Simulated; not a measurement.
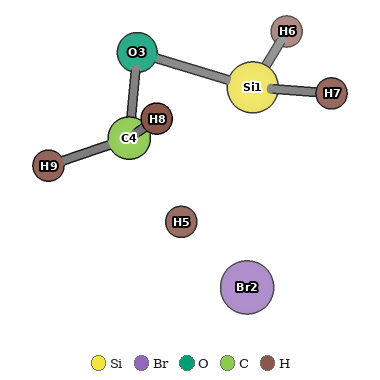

The system is the reacting system CH5BrOSi (fragments CH₅BrOSi where the first distance is long, CH₄OSi + BrH where the second is long); the picture shows the reference structure. 
- First axis: distance Si1–C4 (bond that forms). Second axis: distance Si1–Br2 (bond that breaks).
- Relaxed at each point: all other coordinates.
- The grid has 8 × 8 points.
- Points are written as (first, second).
- Energies: eV, counted from the lowest grid point.
- Energies and slopes of some neighbouring points disagree (a jump in structure or state, or too coarse a mesh). The reference is spin-restricted, so regions where a bond is pulled apart into radicals lie too high.
- All numbers below come from RKS PBE0-D4/def2-SVP.

Its coordinates:

```csv
atom,x (Å),y (Å),z (Å)
Si,-0.3130,0.9914,0.3903
Br,-0.0880,1.0318,-2.2941
O,-0.8575,-0.4657,0.8519
C,0.1724,-1.1309,0.1328
H,0.4505,-0.4047,-1.0111
H,-1.3008,2.0648,0.6642
H,1.0785,1.3063,0.7825
H,1.0645,-1.3124,0.7539
H,-0.2069,-2.0807,-0.2705
```

Range: distance Si1–C4 (bond that forms) from 1.683 to 2.883 Å; distance Si1–Br2 (bond that breaks) from 2.079 to 3.879 Å.

> Predict the map.

The lowest grid point is at (2.673 Å, 2.237 Å). Some other grid points that lie below all their computed neighbours, which need not make them true minima: (1.788 Å, 3.564 Å) (2.99 eV higher). The highest grid point, (1.683 Å, 2.079 Å), lies 4.23 eV above the lowest.

```csv
"second ↓, first →",1.683,1.788,1.934,2.099,2.279,2.471,2.673,2.883
3.879,3.27,3.01,3.07,3.51,3.93,3.57,3.39,3.42
3.564,3.25,2.99,3.08,3.82,3.39,3.04,2.87,2.92
3.261,3.27,3.01,3.12,3.24,2.77,2.41,2.26,2.30
2.973,3.35,3.10,3.20,2.59,2.08,1.72,1.56,1.62
2.703,3.55,3.49,2.63,1.92,1.37,1.02,0.86,0.91
2.455,4.12,3.13,2.14,1.36,0.78,0.42,0.26,0.32
2.237,4.10,3.03,1.96,1.13,0.53,0.15,0.00,0.06
2.079,4.23,3.34,2.23,1.37,0.75,0.36,0.21,0.27
```

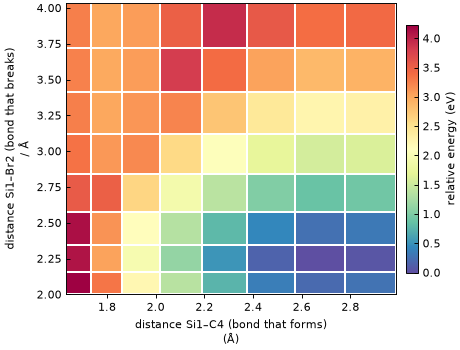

In the figure: one coloured cell a grid point.

Time for the 64 points that were run: 40 min on 1 thread of Arm Neoverse V1, on a shared host.
